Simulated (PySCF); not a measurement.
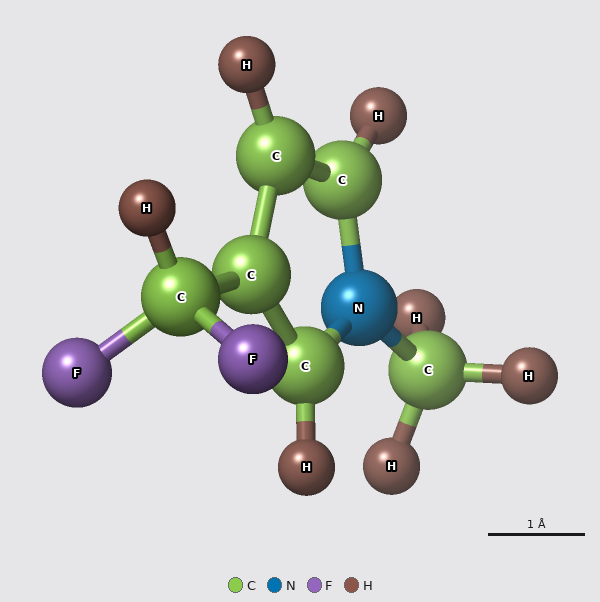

Fig. 1: The structure as given in the input (ball-and-stick view, seen at an oblique angle).

**C6H7F2N: NMR shielding calculation**

- system: C6H7F2N, SMILES Cn1ccc(C(F)F)c1
- method: GIAO PBE0/pcSseg-1 NMR shielding, non-relativistic, gas phase (PySCF 2.14.0)

The geometry comes from this level: GFN2-xTB, NEB image 0 of 0 to 8. It belongs to a series of runs on one base structure; here: NEB image 0 of 0 to 8. Figures and captions count atoms from 1; the log counts them from 0 in places.

### Input
```
{"job": {"kind": "nmr", "xc": "PBE0", "basis": "pcSseg-1", "pop": false}, "charge": 0, "multiplicity": 1}
C     -2.425300    -0.124100    -0.641200
N     -1.107600     0.059800    -0.102100
C     -0.796200     0.830400     0.972100
C      0.557200     0.794300     1.164600
C      1.088300    -0.036000     0.153800
C      2.517100    -0.386100    -0.043200
F      2.724800    -1.733100     0.025300
F      2.965000    -0.021900    -1.279600
C      0.027700    -0.467800    -0.609800
H     -3.160800    -0.097600     0.162500
H     -2.485300    -1.087300    -1.146400
H     -2.666600     0.663200    -1.361200
H     -1.556200     1.344300     1.526600
H      1.110500     1.294600     1.933800
H      3.176500     0.087200     0.700200
H      0.023000    -1.111100    -1.466800
```

The first line tells a small driver script what to run in PySCF; the rest is the geometry in Å.

Hardware: 1 CPU thread, shared host.

Command:
```bash
OMP_NUM_THREADS=1 python <driver script> task.json out
```

### Output
```
coarse grid: 14096 points
cycle   1  E = -486.5371101644  dE =  1.656e+00  |g| = 7.379e-01  |ddm| = 3.718e+00
cycle   2  E = -486.4604349342  dE =  7.668e-02  |g| = 1.031e+00  |ddm| = 1.249e+00
cycle   3  E = -486.6373459171  dE = -1.769e-01  |g| = 7.306e-02  |ddm| = 7.066e-01
cycle   4  E = -486.6380547572  dE = -7.088e-04  |g| = 4.832e-02  |ddm| = 1.010e-01
cycle   5  E = -486.6385596094  dE = -5.049e-04  |g| = 1.437e-02  |ddm| = 5.069e-02
cycle   6  E = -486.6386029600  dE = -4.335e-05  |g| = 3.611e-03  |ddm| = 1.455e-02
cycle   7  E = -486.6386055816  dE = -2.622e-06  |g| = 7.547e-04  |ddm| = 3.429e-03
final grid: 139056 points
cycle   8  E = -486.7033023736  dE = -4.787e-05  |g| = 8.157e-03  |ddm| = 3.582e-02
cycle   9  E = -486.7032965455  dE =  5.828e-06  |g| = 1.023e-02  |ddm| = 1.692e-02
cycle  10  E = -486.7033179726  dE = -2.143e-05  |g| = 1.226e-03  |ddm| = 8.765e-03
cycle  11  E = -486.7033182377  dE = -2.651e-07  |g| = 2.738e-04  |ddm| = 1.049e-03
cycle  12  E = -486.7033182479  dE = -1.021e-08  |g| = 1.531e-04  |ddm| = 2.980e-04
cycle  13  E = -486.7033182528  dE = -4.902e-09  |g| = 3.446e-05  |ddm| = 1.545e-04
cycle  14  E = -486.7033182531  dE = -2.699e-10  |g| = 1.018e-05  |ddm| = 3.818e-05
```

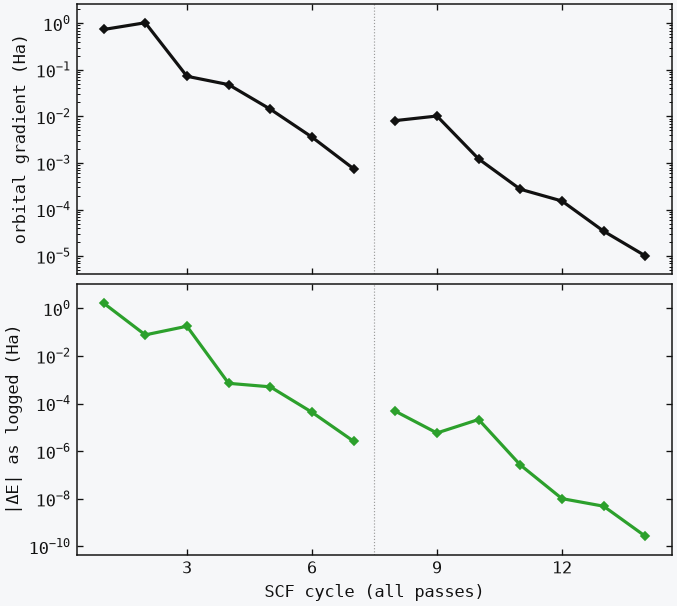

Fig. 2: Convergence of the self-consistent field: orbital gradient and size of the energy change against the SCF cycle. The dotted line marks the change from a coarse to the final integration grid. The first 7 cycles use a coarse grid, the final grid takes over at cycle 8, and the field converges after 14 cycles in all.

```
converged SCF energy = -486.7033182531

GIAO shielding tensors (ppm)
atom      isotropic    diamagn.    paramagn.     s11        s22        s33       span
  0 C      149.724     242.165     -92.441    127.769    132.422    188.979     61.210
  1 N       88.550     333.673    -245.123    -16.034     98.208    183.477    199.512
  2 C       63.977     253.411    -189.435     -5.129     67.942    129.117    134.246
  3 C       72.010     252.808    -180.798     -6.934     64.661    158.303    165.237
  4 C       59.498     266.114    -206.616     -2.292     35.149    145.638    147.930
  5 C       67.250     231.393    -164.143     52.358     68.569     80.824     28.465
  6 F      286.284     472.402    -186.118    185.016    321.993    351.842    166.826
  7 F      286.468     472.393    -185.925    185.535    321.629    352.239    166.704
  8 C       62.181     252.520    -190.339     -6.324     59.884    132.983    139.308
  9 H       27.955      27.699       0.256     22.974     26.841     34.049     11.074
 10 H       27.965      28.261      -0.297     22.868     27.230     33.796     10.927
 11 H       27.798      27.486       0.312     23.989     24.651     34.754     10.765
 12 H       25.244      31.885      -6.641     21.845     26.535     27.350      5.505
 13 H       25.283      33.100      -7.818     22.938     26.066     26.843      3.904
 14 H       24.877      26.850      -1.973     22.081     24.138     28.410      6.329
 15 H       24.641      33.381      -8.740     20.911     24.842     28.170      7.259
```

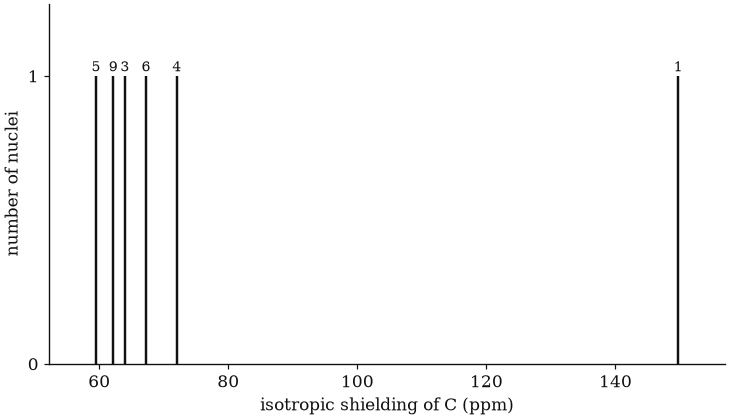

Fig. 3: Isotropic shieldings of the carbon nuclei in this fixed geometry, labelled by atom number; shielding grows to the right, so chemical shift grows to the left. The least shielded is C5 (59.5 ppm), the most shielded C1 (149.7 ppm).

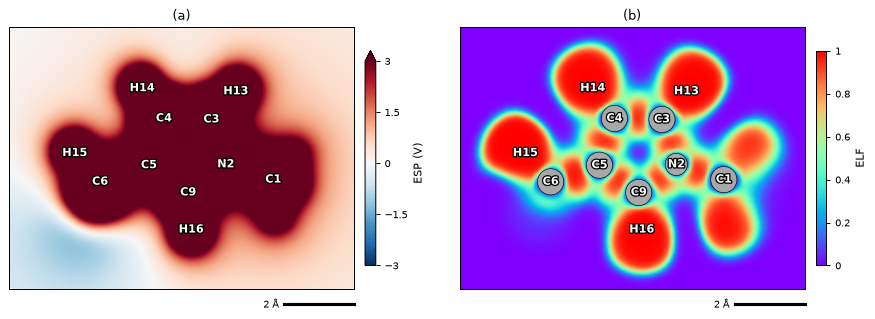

Fig. 4: (a) electrostatic potential; (b) ELF on the plane of atoms C1, N2 and C3. Grey discs, where drawn, cover atomic cores. The section cuts through C, N and H sites. C–N (1.35 Å): the ELF peaks at about 0.90 between the atoms, as expected for localised, shared-pair bonding. C–C (1.37 Å): the ELF peaks at about 0.95 between the atoms, as expected for localised, shared-pair bonding. C–H (1.07 Å): the ELF climbs to about 1 towards the hydrogen, as it does in any bond to H (a covalent bond by its length). C–C (1.41 Å): the ELF peaks at about 0.95 between the atoms, which marks a covalent bond.

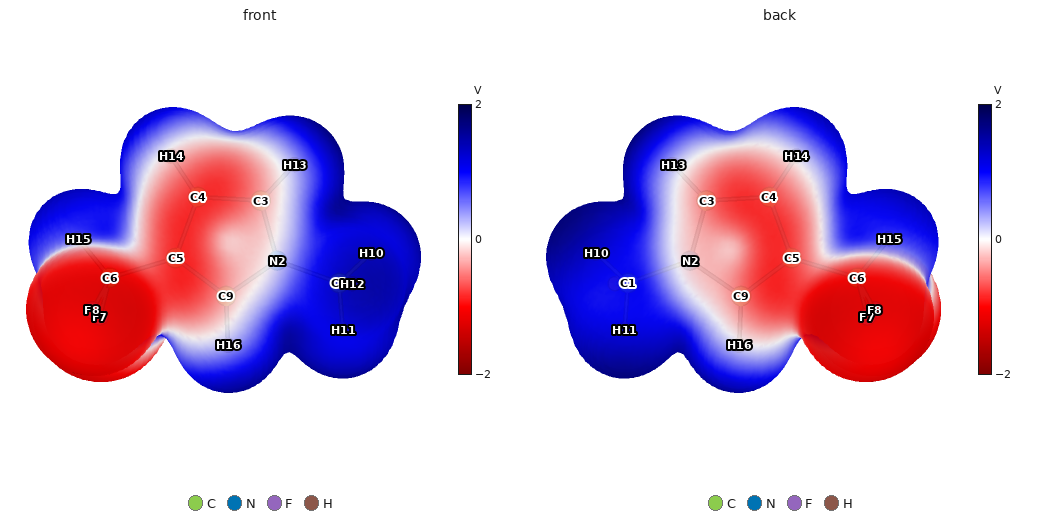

Fig. 5: The molecular electrostatic potential painted on the density surface at 0.004 e/bohr³, seen face on and from behind; red is negative and blue positive. A positive charge is drawn to the negative regions and a negative charge to the positive ones.

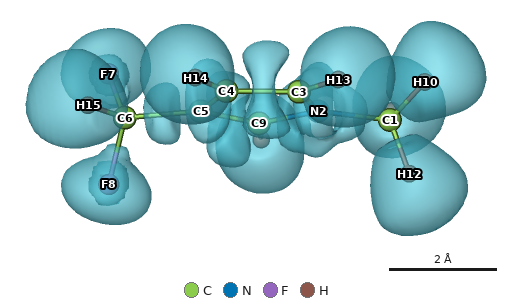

Fig. 6: Isosurface of the electron localisation function at 0.75 (cyan), seen from the side. Core shells and regions of very low density are left out. Along the contacts the grid gives the following. C–N (1.35 Å): the ELF peaks at about 0.90 between the atoms (localised, shared-pair bonding). C–F (1.36 Å): the ELF peaks at about 0.85 between the atoms (a shared but strongly polarised pair).

### Key numbers

```json
{"quantity": "outcome", "value": "converged"}
{"quantity": "total energy", "value": "−486.703318 hartree"}
{"quantity": "HOMO", "value": "−6.47 eV"}
{"quantity": "LUMO", "value": "0.47 eV"}
{"quantity": "dipole moment", "value": "4.15 D"}
{"quantity": "isotropic shielding, C", "value": "59.5 to 149.7 ppm"}
{"quantity": "isotropic shielding, N", "value": "88.6 ppm"}
{"quantity": "isotropic shielding, F", "value": "286.3 to 286.5 ppm"}
{"quantity": "isotropic shielding, H", "value": "24.6 to 28.0 ppm"}
{"quantity": "wall time", "value": "91 s"}
{"quantity": "peak memory", "value": "0.84 GiB"}
```

Hardware used: one thread of Intel Xeon at 2.5 GHz. The machine was shared with other jobs.
